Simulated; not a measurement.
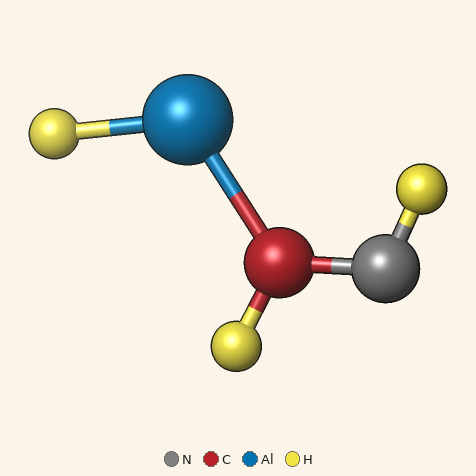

Charge 0, doublet. Computed geometry: PBE0-D4/def2-TZVP optimisation. No frequency run is at hand to confirm it as a minimum. Method: UKS r2SCAN-D4/def2-TZVPP.

What is the ⟨S²⟩ of the determinant?

Answer. 0.753.

The r2SCAN-D4/def2-TZVPP run behind this (6 atoms in its input) needed 4.2 s of wall time on 2 threads of Arm Neoverse V2. The host was shared, and the program was a development build.
